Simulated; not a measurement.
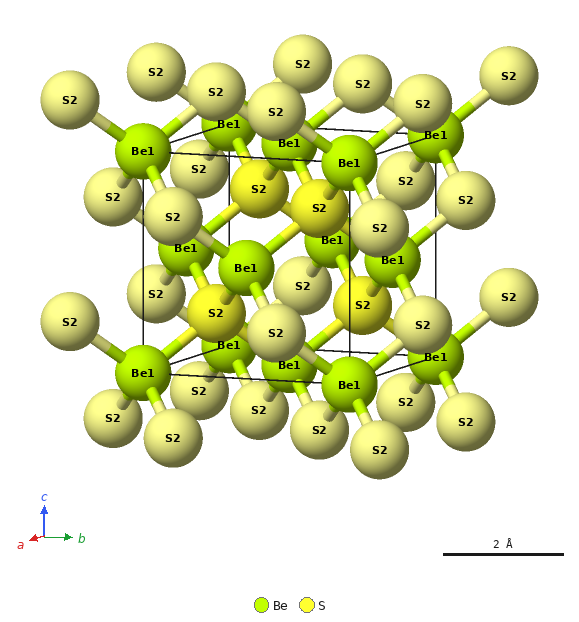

**Figure 1.** The input geometry (ball-and-stick view of the cell 4 times as large as that of the calculation, set on its symmetry axes, seen at an oblique angle; neighbours outside the cell are drawn fainter; atoms are numbered from 1 in the order of the input). Near neighbours in the crystal (not all of them lie inside the picture): Be has 4 S at 1.62 Å; S has 4 Be at 1.62 Å.

# Single-point calculation of BeS

BeS (F-43m, 2 atoms in the cell), set up with DFT, r2SCAN, plane waves, PAW.

The input:
```yaml
crystal:
  lattice:
    - [0.0, 1.8653816663, 1.8653816663]
    - [1.8653816663, 0.0, 1.8653816663]
    - [1.8653816663, 1.8653816663, 0.0]
  atoms:
    - { symbol: Be, position: [0.0, 0.0, 0.0] }
    - { symbol: S, position: [0.25, 0.25, 0.25] }
kpoints:
  mp_grid: { grid: [15, 15, 15] }
scf:
  max_iter: 60
hamiltonian:
  xc: r2scan
  pseudopotentials: { kind: paw, source: dft }
output:
  forces: true
  stress: true
  eigenvalues: true
```

Run on 1 thread of Arm Neoverse V1, 24 GiB of memory available, shared host.

Launch command:
```bash
dft run input.yaml --threads 1 --pin off --max-ram 2048MiB --backend cpu --events-out ev --progress --plain --runs-dir out
```

Output:
```
Error: YAML parse error: `scf.occupations.method` is required: fixed only where the cell keeps a band gap throughout the run, explicit beside scf.occupations.values (under evaluate: without them), else a smearing such as fermi_dirac (scf.occupations.width is optional; its entry in the input reference gives the default)
```

Outcome:

| quantity | value |
| --- | --- |
| outcome | refused by the program |
| space group (tolerance 0.01 Å) | F-43m (216) |

Diagnosis:

This input holds a deliberate fault: no occupation method (`scf.occupations`). The program refused the input: “YAML parse error: `scf.occupations.method` is required: fixed only where the cell keeps a band gap throughout the run, explicit beside scf.occupations.values (under evaluate: without them), else a smearing such as fermi_dirac (scf.occupations.width is optional; its entry in the input reference gives the default)”

Time and hardware: the run behind this (2 atoms in its input) lasted 0.02 s of wall time on one thread of Arm Neoverse V1. The machine was shared, and the program was a development build.
